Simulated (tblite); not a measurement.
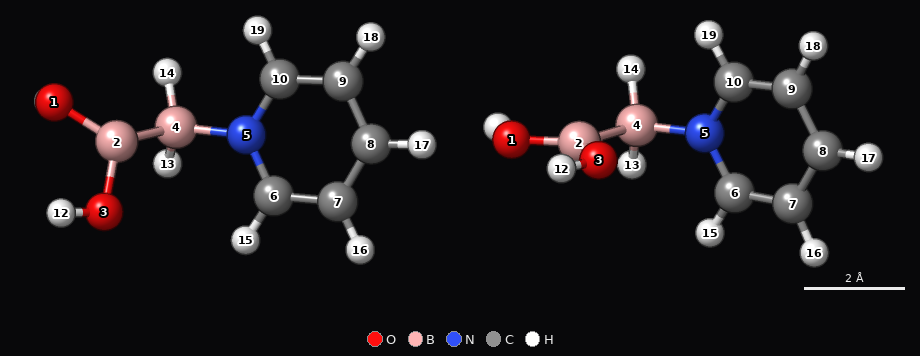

Two geometries of C₅H₉B₂NO₂, drawn at one scale. One is the start of a relaxation, the other its converged end. Style: ball-and-stick. Shown at a tilt.

Level of theory: GFN2-xTB geometry optimisation, gas phase (tblite). 

> Which geometry has the lower energy?

The right one is the relaxed one. After 122 geometry steps the energy has fallen by 1.399 eV. An H atom moves most after the best rigid fit: 1.45 Å. By element the largest moves are H 1.45 Å, O 1.42 Å, C 0.37 Å, B 0.33 Å, N 0.23 Å. Among the contacts that change: B–O 1.490 → 1.373 Å, B–O 1.475 → 1.363 Å, B–B 1.663 → 1.722 Å, H–O 0.993 → 0.954 Å. Bond angles that change, for instance: B–O–H 104.3° → 115.3°, O–B–B 114.5° → 123.6°, H–B–H 103.1° → 111.9°. Cost: 0.77 s on 1 thread of Arm Neoverse V2, with other jobs on the host.
